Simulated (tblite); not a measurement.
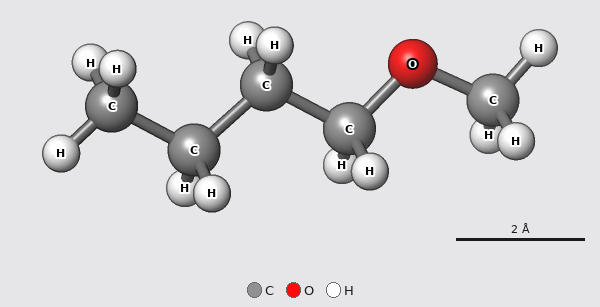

**Figure 1.** The structure as given in the input (ball-and-stick view, seen at a tilt). Bond lengths as drawn: C–C 1.51 to 1.54 Å, C–H 1.08 to 1.10 Å and C–O 1.42 to 1.43 Å.

Geometry relaxation of C5H12O

System: C5H12O, SMILES CCCCOC.
Method: GFN2-xTB geometry optimisation, gas phase (tblite 0.8.0).

### Input file
```
{"job": {"xc": "GFN2-xTB", "basis": "xTB", "kind": "relax"}, "charge": 0, "multiplicity": 1}
C     -2.903400     0.311100     0.003400
C     -1.633000    -0.151800    -0.670200
C     -0.388500     0.267600     0.137900
C      0.891500    -0.190600    -0.536700
O      1.989700     0.236500     0.278200
C      3.230500    -0.164200    -0.288100
H     -3.008800    -0.103000     1.006700
H     -2.929500     1.410200     0.087800
H     -3.775400    -0.006200    -0.580600
H     -1.654700    -1.249400    -0.749100
H     -1.580200     0.253100    -1.677000
H     -0.378300     1.359900     0.242600
H     -0.452400    -0.126800     1.165400
H      0.909100    -1.292500    -0.604100
H      0.975800     0.237600    -1.531900
H      3.367300     0.274900    -1.267200
H      3.296500    -1.251400    -0.338900
H      4.034900     0.191300     0.366000
```

The first line tells a small driver script what to run in tblite; the rest is the geometry in Å.

Run on 1 CPU thread, shared host.

Command:
```bash
OMP_NUM_THREADS=1 python <driver script> task.json out
```

### Log
```
step      E/eV     max force
  0    -568.20271    1.119
  1    -568.24403    0.245
  2    -568.24831    0.218
  3    -568.25291    0.159
  4    -568.25524    0.108
  5    -568.25633    0.058
  6    -568.25687    0.060
  7    -568.25727    0.055
  8    -568.25752    0.034
  9    -568.25752    0.034
 10    -568.25761    0.023
 11    -568.25774    0.029
 12    -568.25781    0.024
 13    -568.25793    0.022
 14    -568.25802    0.024
 15    -568.25812    0.023
 16    -568.25818    0.018
 17    -568.25824    0.014
 18    -568.25828    0.012
 19    -568.25830    0.011
 20    -568.25831    0.008
 21    -568.25832    0.006
 22    -568.25833    0.009
 23    -568.25834    0.009
 24    -568.25836    0.009
 25    -568.25837    0.009
 26    -568.25838    0.010
 27    -568.25840    0.011
 28    -568.25842    0.010
 29    -568.25843    0.009
 30    -568.25844    0.006
 31    -568.25845    0.005
 32    -568.25845    0.005
 33    -568.25846    0.007
 34    -568.25847    0.007
 35    -568.25847    0.006
 36    -568.25848    0.007
 37    -568.25849    0.006
 38    -568.25850    0.006
 39    -568.25851    0.006
 40    -568.25851    0.006
 41    -568.25852    0.005
 42    -568.25852    0.005
 43    -568.25853    0.005
 44    -568.25853    0.005
 45    -568.25853    0.004
```

### Trajectory as extended XYZ (Å, eV, eV/Å), 12 frames, from step=0 to step=45
```
18
Properties=species:S:1:pos:R:3:forces:R:3 step=0 energy=-568.20271
C    -2.9034    0.3111    0.0034   -0.6270   0.4450   0.0440
C    -1.6330   -0.1518   -0.6702    0.4560  -0.3830   0.4360
C    -0.3885    0.2676    0.1379   -0.5930   0.1780   0.0640
C     0.8915   -0.1906   -0.5367    0.3820  -0.0540   1.0500
O     1.9897    0.2365    0.2782    0.2130  -0.3330  -0.7020
C     3.2305   -0.1642   -0.2881   -0.1770   0.2400   0.8240
H    -3.0088   -0.1030    1.0067    0.1070   0.0130  -0.0970
H    -2.9295    1.4102    0.0878    0.0240  -0.4390  -0.0510
H    -3.7754   -0.0062   -0.5806    0.1620   0.1170   0.1370
H    -1.6547   -1.2494   -0.7491    0.0620   0.2260  -0.0280
H    -1.5802    0.2531   -1.6770    0.0680   0.0830  -0.1080
H    -0.3783    1.3599    0.2426    0.0800  -0.1480  -0.1310
H    -0.4524   -0.1268    1.1654    0.1050  -0.0630  -0.4130
H     0.9091   -1.2925   -0.6041   -0.0120   0.1100  -0.1200
H     0.9758    0.2376   -1.5319    0.0490   0.0890  -0.3210
H     3.3673    0.2749   -1.2672    0.0160   0.0570  -0.4260
H     3.2965   -1.2514   -0.3389   -0.0310  -0.1670  -0.1500
H     4.0349    0.1913    0.3660   -0.2820   0.0290  -0.0070
18
Properties=species:S:1:pos:R:3:forces:R:3 step=4 energy=-568.25524
C    -2.9167    0.3157    0.0047    0.0290  -0.0130  -0.0180
C    -1.6289   -0.1548   -0.6572    0.0290  -0.0300  -0.0320
C    -0.4001    0.2735    0.1403    0.0720  -0.0050  -0.0360
C     0.8997   -0.1873   -0.5115   -0.0490  -0.0330  -0.0900
O     1.9986    0.2321    0.2663   -0.0400   0.0230   0.0530
C     3.2277   -0.1621   -0.2794    0.0320  -0.0070  -0.0160
H    -3.0039   -0.1014    1.0033   -0.0140  -0.0230   0.0570
H    -2.9295    1.3986    0.0848   -0.0110   0.0520  -0.0010
H    -3.7769    0.0004   -0.5781   -0.0580   0.0010  -0.0120
H    -1.6479   -1.2434   -0.7487    0.0340  -0.0090   0.0290
H    -1.5721    0.2534   -1.6687    0.0310   0.0340  -0.0020
H    -0.3748    1.3590    0.2316    0.0010   0.0560  -0.0160
H    -0.4483   -0.1368    1.1473   -0.0010  -0.0550   0.0750
H     0.9074   -1.2862   -0.6101   -0.0070   0.0060   0.0290
H     0.9773    0.2324   -1.5290    0.0150   0.0130   0.0100
H     3.3682    0.2681   -1.2797    0.0230  -0.0350  -0.0220
H     3.2952   -1.2558   -0.3506    0.0110   0.0020  -0.0360
H     4.0161    0.2009    0.3790   -0.0960   0.0230   0.0260
18
Properties=species:S:1:pos:R:3:forces:R:3 step=8 energy=-568.25752
C    -2.9166    0.3149    0.0045    0.0000   0.0030   0.0030
C    -1.6263   -0.1556   -0.6574   -0.0120   0.0130   0.0110
C    -0.3973    0.2741    0.1409   -0.0220  -0.0030   0.0050
C     0.8982   -0.1884   -0.5146   -0.0050   0.0000  -0.0010
O     1.9959    0.2313    0.2658   -0.0060  -0.0150  -0.0300
C     3.2261   -0.1624   -0.2808   -0.0150  -0.0010  -0.0010
H    -3.0047   -0.1023    1.0057   -0.0030   0.0100  -0.0250
H    -2.9306    1.4001    0.0839    0.0030  -0.0200   0.0010
H    -3.7815    0.0023   -0.5773    0.0220   0.0020   0.0170
H    -1.6417   -1.2446   -0.7453    0.0170   0.0100   0.0020
H    -1.5664    0.2571   -1.6675    0.0110  -0.0040   0.0080
H    -0.3735    1.3621    0.2282    0.0070  -0.0260   0.0170
H    -0.4465   -0.1425    1.1488    0.0160   0.0250  -0.0150
H     0.9060   -1.2867   -0.6079   -0.0100  -0.0130  -0.0040
H     0.9797    0.2336   -1.5295   -0.0020   0.0000  -0.0180
H     3.3712    0.2628   -1.2830    0.0050   0.0090   0.0110
H     3.2965   -1.2557   -0.3563    0.0060   0.0020   0.0110
H     4.0028    0.2062    0.3859   -0.0110   0.0060   0.0080
18
Properties=species:S:1:pos:R:3:forces:R:3 step=12 energy=-568.25781
C    -2.9163    0.3152    0.0045    0.0030   0.0000  -0.0010
C    -1.6269   -0.1549   -0.6568    0.0130  -0.0050  -0.0040
C    -0.3982    0.2738    0.1407    0.0180   0.0010  -0.0050
C     0.8972   -0.1889   -0.5156   -0.0080  -0.0100  -0.0200
O     1.9949    0.2304    0.2639   -0.0130   0.0020   0.0030
C     3.2254   -0.1624   -0.2809    0.0020   0.0010   0.0020
H    -3.0050   -0.1018    1.0044   -0.0010  -0.0060   0.0170
H    -2.9303    1.3992    0.0840    0.0020   0.0170   0.0020
H    -3.7802    0.0022   -0.5763   -0.0120  -0.0060  -0.0090
H    -1.6402   -1.2437   -0.7450    0.0050  -0.0020   0.0030
H    -1.5654    0.2568   -1.6667    0.0040   0.0050  -0.0020
H    -0.3728    1.3605    0.2298    0.0050   0.0130   0.0060
H    -0.4451   -0.1407    1.1484    0.0070  -0.0050   0.0140
H     0.9048   -1.2876   -0.6083   -0.0120  -0.0030  -0.0080
H     0.9792    0.2334   -1.5310   -0.0100  -0.0090  -0.0080
H     3.3718    0.2637   -1.2822    0.0060   0.0040  -0.0010
H     3.2971   -1.2556   -0.3553    0.0050  -0.0020   0.0030
H     4.0013    0.2067    0.3867   -0.0150   0.0060   0.0090
18
Properties=species:S:1:pos:R:3:forces:R:3 step=16 energy=-568.25818
C    -2.9158    0.3155    0.0047   -0.0030  -0.0020   0.0030
C    -1.6254   -0.1542   -0.6559   -0.0070   0.0040   0.0070
C    -0.3965    0.2741    0.1409   -0.0080   0.0050   0.0070
C     0.8946   -0.1914   -0.5206    0.0030   0.0050   0.0110
O     1.9908    0.2285    0.2600    0.0090  -0.0040  -0.0040
C     3.2239   -0.1621   -0.2804    0.0040   0.0030   0.0020
H    -3.0054   -0.1018    1.0053    0.0050   0.0050  -0.0060
H    -2.9295    1.4004    0.0845   -0.0030  -0.0130  -0.0030
H    -3.7799    0.0012   -0.5764    0.0080   0.0080   0.0020
H    -1.6366   -1.2432   -0.7440   -0.0060   0.0020   0.0010
H    -1.5626    0.2578   -1.6660   -0.0030   0.0010   0.0060
H    -0.3699    1.3609    0.2331    0.0080   0.0040  -0.0160
H    -0.4404   -0.1393    1.1498    0.0040  -0.0150  -0.0100
H     0.8996   -1.2903   -0.6119   -0.0040   0.0020  -0.0100
H     0.9756    0.2304   -1.5362   -0.0080  -0.0100  -0.0020
H     3.3741    0.2656   -1.2806    0.0020  -0.0080   0.0020
H     3.2994   -1.2553   -0.3531    0.0000   0.0070  -0.0050
H     3.9951    0.2095    0.3909   -0.0020   0.0070   0.0120
18
Properties=species:S:1:pos:R:3:forces:R:3 step=20 energy=-568.25831
C    -2.9157    0.3153    0.0051    0.0000   0.0020   0.0010
C    -1.6255   -0.1538   -0.6550    0.0000   0.0000  -0.0010
C    -0.3963    0.2746    0.1413    0.0030  -0.0050  -0.0060
C     0.8939   -0.1919   -0.5214    0.0000  -0.0030  -0.0050
O     1.9903    0.2277    0.2588   -0.0030   0.0010   0.0000
C     3.2243   -0.1616   -0.2798    0.0010   0.0010   0.0020
H    -3.0049   -0.1014    1.0056   -0.0010  -0.0010   0.0030
H    -2.9298    1.3997    0.0843   -0.0020   0.0050   0.0020
H    -3.7793    0.0018   -0.5766   -0.0020  -0.0010   0.0000
H    -1.6364   -1.2427   -0.7434   -0.0040   0.0010   0.0020
H    -1.5624    0.2584   -1.6648   -0.0050   0.0020   0.0000
H    -0.3678    1.3616    0.2319    0.0010  -0.0060  -0.0030
H    -0.4385   -0.1410    1.1492   -0.0020   0.0010  -0.0020
H     0.8974   -1.2907   -0.6142    0.0010  -0.0020   0.0030
H     0.9732    0.2282   -1.5378    0.0000   0.0040   0.0010
H     3.3754    0.2653   -1.2801    0.0060   0.0020   0.0010
H     3.3005   -1.2545   -0.3530    0.0050  -0.0010   0.0010
H     3.9928    0.2114    0.3940    0.0010   0.0010   0.0010
18
Properties=species:S:1:pos:R:3:forces:R:3 step=24 energy=-568.25836
C    -2.9159    0.3159    0.0059   -0.0030   0.0010   0.0020
C    -1.6260   -0.1535   -0.6547   -0.0050   0.0000  -0.0020
C    -0.3959    0.2735    0.1400   -0.0040   0.0030   0.0050
C     0.8938   -0.1930   -0.5228    0.0040   0.0000   0.0020
O     1.9896    0.2274    0.2577    0.0060  -0.0030  -0.0030
C     3.2248   -0.1612   -0.2791    0.0020   0.0000  -0.0010
H    -3.0050   -0.1013    1.0063   -0.0010   0.0030  -0.0010
H    -2.9305    1.4005    0.0849    0.0000  -0.0020   0.0030
H    -3.7791    0.0018   -0.5764   -0.0010   0.0010   0.0050
H    -1.6380   -1.2422   -0.7426   -0.0040  -0.0050  -0.0040
H    -1.5639    0.2592   -1.6642   -0.0030  -0.0010  -0.0070
H    -0.3663    1.3602    0.2302    0.0000   0.0060   0.0010
H    -0.4380   -0.1416    1.1480    0.0000  -0.0020   0.0030
H     0.8971   -1.2917   -0.6146    0.0060  -0.0050  -0.0050
H     0.9723    0.2282   -1.5386    0.0040  -0.0030  -0.0060
H     3.3778    0.2656   -1.2792    0.0010   0.0030   0.0030
H     3.3026   -1.2541   -0.3525    0.0000   0.0030   0.0040
H     3.9921    0.2125    0.3958   -0.0010   0.0000   0.0010
18
Properties=species:S:1:pos:R:3:forces:R:3 step=28 energy=-568.25842
C    -2.9167    0.3168    0.0071    0.0030  -0.0020  -0.0020
C    -1.6276   -0.1533   -0.6550    0.0040   0.0000   0.0010
C    -0.3959    0.2726    0.1389    0.0030  -0.0030  -0.0070
C     0.8941   -0.1945   -0.5245   -0.0030   0.0000  -0.0020
O     1.9897    0.2267    0.2562   -0.0060   0.0030   0.0050
C     3.2261   -0.1606   -0.2784    0.0000   0.0010   0.0020
H    -3.0056   -0.1004    1.0074    0.0010   0.0010   0.0030
H    -2.9315    1.4013    0.0865    0.0020   0.0000   0.0000
H    -3.7798    0.0023   -0.5748   -0.0080   0.0030   0.0030
H    -1.6413   -1.2424   -0.7430    0.0000   0.0070  -0.0040
H    -1.5667    0.2597   -1.6648    0.0000  -0.0060   0.0040
H    -0.3650    1.3597    0.2284   -0.0030  -0.0050   0.0030
H    -0.4377   -0.1426    1.1472    0.0000   0.0040  -0.0050
H     0.8985   -1.2935   -0.6163    0.0010   0.0070  -0.0030
H     0.9726    0.2270   -1.5406    0.0030  -0.0090   0.0030
H     3.3811    0.2668   -1.2777    0.0000   0.0010  -0.0030
H     3.3054   -1.2533   -0.3508    0.0000  -0.0030  -0.0010
H     3.9913    0.2139    0.3984    0.0020   0.0020   0.0030
18
Properties=species:S:1:pos:R:3:forces:R:3 step=32 energy=-568.25845
C    -2.9171    0.3172    0.0080   -0.0010   0.0010   0.0020
C    -1.6285   -0.1532   -0.6552   -0.0030  -0.0010  -0.0020
C    -0.3957    0.2718    0.1374   -0.0030   0.0000   0.0000
C     0.8943   -0.1955   -0.5258    0.0020   0.0010   0.0000
O     1.9893    0.2265    0.2556    0.0010   0.0000  -0.0010
C     3.2268   -0.1600   -0.2774   -0.0020   0.0010   0.0010
H    -3.0056   -0.0997    1.0085    0.0030  -0.0010   0.0000
H    -2.9317    1.4018    0.0875    0.0030   0.0000  -0.0010
H    -3.7813    0.0033   -0.5729    0.0010   0.0030   0.0040
H    -1.6432   -1.2419   -0.7440    0.0020  -0.0050   0.0000
H    -1.5685    0.2593   -1.6649    0.0010   0.0030  -0.0030
H    -0.3646    1.3586    0.2278   -0.0010   0.0010  -0.0020
H    -0.4373   -0.1427    1.1458    0.0010  -0.0040  -0.0010
H     0.8995   -1.2941   -0.6180   -0.0020  -0.0030   0.0030
H     0.9733    0.2249   -1.5420    0.0020   0.0020  -0.0040
H     3.3832    0.2676   -1.2767   -0.0030  -0.0020   0.0040
H     3.3073   -1.2528   -0.3498   -0.0020   0.0040   0.0000
H     3.9909    0.2151    0.4005   -0.0020   0.0000   0.0000
18
Properties=species:S:1:pos:R:3:forces:R:3 step=36 energy=-568.25848
C    -2.9172    0.3177    0.0091    0.0060  -0.0010  -0.0030
C    -1.6296   -0.1536   -0.6560    0.0040   0.0000  -0.0010
C    -0.3959    0.2709    0.1357    0.0000   0.0000  -0.0010
C     0.8947   -0.1961   -0.5271   -0.0060  -0.0010  -0.0010
O     1.9887    0.2266    0.2554   -0.0050  -0.0010   0.0000
C     3.2269   -0.1593   -0.2761    0.0000   0.0000  -0.0020
H    -3.0043   -0.0993    1.0097    0.0030   0.0020  -0.0010
H    -2.9305    1.4023    0.0882    0.0040  -0.0010   0.0030
H    -3.7829    0.0052   -0.5702    0.0020  -0.0010   0.0010
H    -1.6441   -1.2425   -0.7450   -0.0020   0.0030  -0.0010
H    -1.5699    0.2596   -1.6657   -0.0030  -0.0020   0.0010
H    -0.3648    1.3577    0.2264    0.0000   0.0010  -0.0030
H    -0.4368   -0.1440    1.1440   -0.0010  -0.0020  -0.0010
H     0.8999   -1.2950   -0.6184    0.0010   0.0020   0.0020
H     0.9748    0.2236   -1.5438    0.0000   0.0010   0.0050
H     3.3839    0.2679   -1.2752   -0.0010   0.0060  -0.0040
H     3.3081   -1.2517   -0.3492   -0.0020  -0.0050   0.0050
H     3.9902    0.2163    0.4024   -0.0010   0.0010   0.0020
18
Properties=species:S:1:pos:R:3:forces:R:3 step=40 energy=-568.25851
C    -2.9161    0.3182    0.0099   -0.0020   0.0010   0.0030
C    -1.6301   -0.1541   -0.6571   -0.0020   0.0010   0.0000
C    -0.3961    0.2701    0.1339    0.0000  -0.0010   0.0000
C     0.8944   -0.1970   -0.5285    0.0050   0.0000   0.0030
O     1.9874    0.2265    0.2550    0.0040   0.0010   0.0020
C     3.2266   -0.1585   -0.2752   -0.0020   0.0000   0.0000
H    -3.0020   -0.0985    1.0107    0.0040  -0.0010   0.0020
H    -2.9280    1.4027    0.0894    0.0030   0.0010   0.0010
H    -3.7837    0.0068   -0.5672    0.0040  -0.0020  -0.0020
H    -1.6453   -1.2428   -0.7462   -0.0020  -0.0010  -0.0020
H    -1.5718    0.2596   -1.6665    0.0000  -0.0020  -0.0030
H    -0.3651    1.3569    0.2246    0.0010  -0.0010   0.0010
H    -0.4364   -0.1457    1.1419   -0.0030   0.0030   0.0000
H     0.9001   -1.2958   -0.6185   -0.0010  -0.0020  -0.0040
H     0.9760    0.2225   -1.5448   -0.0050  -0.0010  -0.0010
H     3.3843    0.2693   -1.2741   -0.0010  -0.0020   0.0030
H     3.3083   -1.2512   -0.3475   -0.0010   0.0030   0.0000
H     3.9888    0.2175    0.4044   -0.0040  -0.0010  -0.0020
18
Properties=species:S:1:pos:R:3:forces:R:3 step=45 energy=-568.25853
C    -2.9153    0.3187    0.0109    0.0020  -0.0010  -0.0010
C    -1.6307   -0.1544   -0.6581    0.0030  -0.0010   0.0000
C    -0.3963    0.2692    0.1326    0.0010   0.0000   0.0000
C     0.8946   -0.1977   -0.5290   -0.0030  -0.0010  -0.0020
O     1.9867    0.2266    0.2551   -0.0030   0.0000  -0.0010
C     3.2262   -0.1579   -0.2743    0.0000   0.0000   0.0010
H    -2.9994   -0.0982    1.0118    0.0010   0.0000   0.0000
H    -2.9257    1.4032    0.0906   -0.0010   0.0000   0.0000
H    -3.7834    0.0076   -0.5655   -0.0010   0.0010   0.0010
H    -1.6468   -1.2431   -0.7475    0.0000   0.0000   0.0000
H    -1.5731    0.2591   -1.6677    0.0010   0.0000   0.0010
H    -0.3651    1.3561    0.2233    0.0000   0.0000  -0.0010
H    -0.4371   -0.1460    1.1407   -0.0020   0.0010   0.0010
H     0.9005   -1.2966   -0.6194    0.0010   0.0010   0.0000
H     0.9758    0.2216   -1.5456    0.0000   0.0000   0.0010
H     3.3845    0.2700   -1.2730    0.0000   0.0000  -0.0020
H     3.3084   -1.2504   -0.3465    0.0000  -0.0020  -0.0010
H     3.9875    0.2185    0.4058    0.0020   0.0010   0.0020
```

### Summary

```json
{"quantity": "outcome", "value": "converged"}
{"quantity": "total energy", "value": "−568.2585 eV"}
{"quantity": "peak memory", "value": "0.18 GiB"}
```

Run time: a run of the GFN2-xTB geometry optimisation behind this (18 atoms in its input) needed 0.34 s of wall time on one thread of Intel Xeon Platinum 8259CL. The machine was shared, so the time is rough.
